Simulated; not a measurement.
# C$_{2}$H$_{6}$OSSi (SMILES C[Si]1(S)CO1): what the fields show

| atom | x (Å) | y (Å) | z (Å) |
| --- | --- | --- | --- |
| C | -1.3772 | -0.7224 | -0.9072 |
| Si | 0.1434 | 0.1087 | -0.1713 |
| S | 1.6650 | 0.4204 | -1.7439 |
| C | 0.5883 | 0.1854 | 1.6342 |
| O | -0.0662 | 1.4255 | 1.0042 |
| H | -1.1030 | -1.6685 | -1.3824 |
| H | -2.0987 | -0.9186 | -0.1094 |
| H | -1.8458 | -0.0767 | -1.6551 |
| H | 2.5819 | 1.1098 | -0.9897 |
| H | 1.6143 | 0.3614 | 1.9491 |
| H | -0.0364 | -0.2821 | 2.3921 |

All numbers below come from RKS PBE0/6-31G.

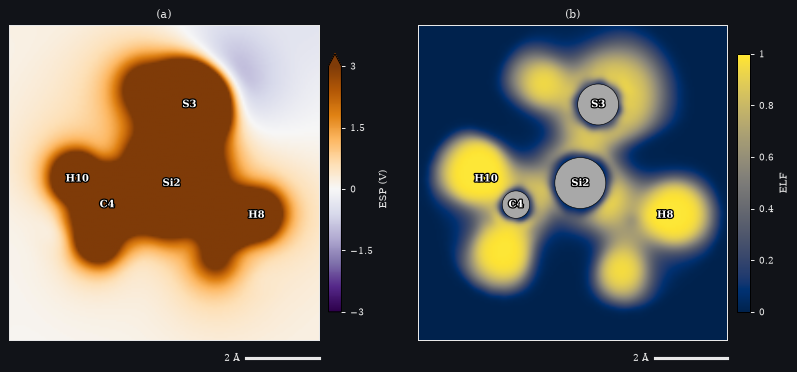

Figure 1. (a) electrostatic potential; (b) electron localisation function on the plane of atoms Si2, C4 and H10. Grey discs cover the atomic cores in the ELF map.

> Interpret the plot.

- Atoms in the plane: Si, S, C and H.
- C–Si (1.86 Å): the ELF peaks at about 0.85 between the atoms: localised, covalent bonding.
- Si–S (2.21 Å): the ELF peaks at about 0.85 between the atoms; a shared electron pair.
- C–H (1.09 Å): the ELF climbs to about 1 towards the hydrogen, as it does in any bond to H (an ordinary covalent bond to hydrogen).
- The ELF also peaks beside S3, away from the bonds: lone-pair regions.
- In this plane, outside the dense part of the molecule, the potential is most negative (−0.9 V) near S3.

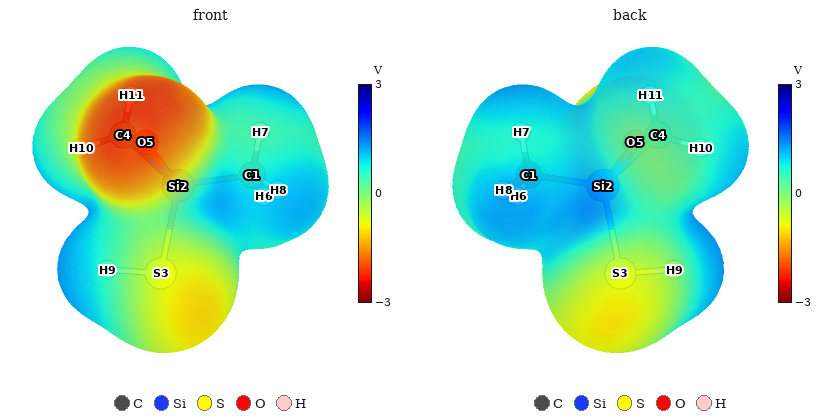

Figure 2. The molecular electrostatic potential painted on the density surface at 0.002 e/bohr³, seen from the front and from behind; the colour scale runs from red (negative) to blue (positive).

> Describe the electrostatic potential map.

The most negative region (about −2.2 V) lies over O5, the most positive (about +1.4 V) over Si2. O5 is a likely acceptor of a hydrogen bond.

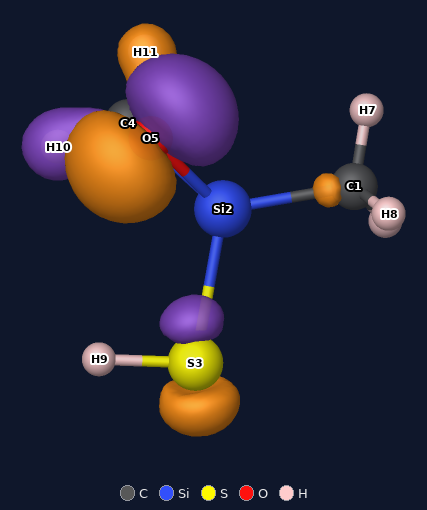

Figure 3. The HOMO−1 at ±0.15 Å⁻³ᐟ² (orange and purple are the two phases), seen across its widest extent.

> What is the character of this orbital?

It lies mainly on O5 (about 65 %), S3 (about 10 %) and C4 (about 10 %); largely a lone pair of O5. Its energy is −7.75 eV.

Cost: the PBE0/6-31G relaxation behind this (11 atoms in its input) took 37 s of wall time on one thread of Arm Neoverse V2. Launch command: `dft run input.yaml --threads 1 --pin off --max-ram 2048MiB --backend cpu --events-out ev --progress --plain --runs-dir out`. The host was shared, and the program was a development build.
